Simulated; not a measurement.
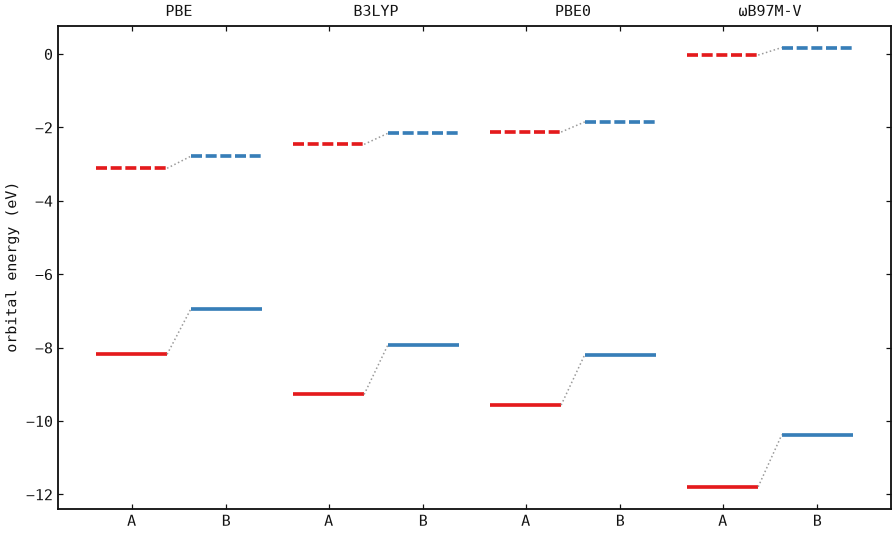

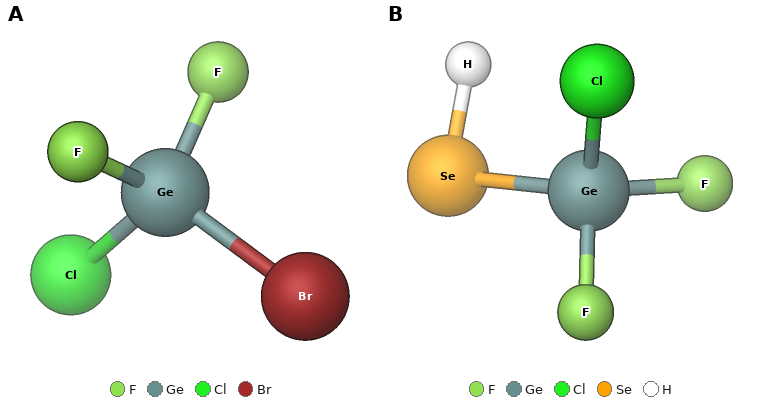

One change: A, GeBrClF₂ (SMILES [F][Ge]([F])([Cl])[Br]), becomes B, GeHSeClF₂ (SMILES [F][Ge]([F])([Cl])[SeH]). Br on Ge is replaced by SeH. HOMO (solid) and LUMO (dashed) computed in def2-TZVPP at PBE0-D4/def2-TZVP geometries, both minima by their frequencies, gas phase. Empty levels above zero depend strongly on the basis.

> What does the change do to HOMO and LUMO?

PBE: the HOMO rises by 1.23 eV, the LUMO rises by 0.33 eV, and the separation goes from 5.07 to 4.17 eV. B3LYP: the HOMO rises by 1.34 eV, the LUMO rises by 0.30 eV, and the separation goes from 6.82 to 5.77 eV. PBE0: the HOMO rises by 1.38 eV, the LUMO rises by 0.28 eV, and the separation goes from 7.44 to 6.34 eV. ωB97M-V: the HOMO rises by 1.42 eV, the LUMO rises by 0.21 eV, and the separation goes from 11.77 to 10.55 eV.

> Do the functionals agree on the effect?

They agree on the direction for both levels; the HOMO shift lies between 1.23 and 1.42 eV and the LUMO shift between 0.21 and 0.33 eV, while the separations themselves differ by up to 6.7 eV between functionals.
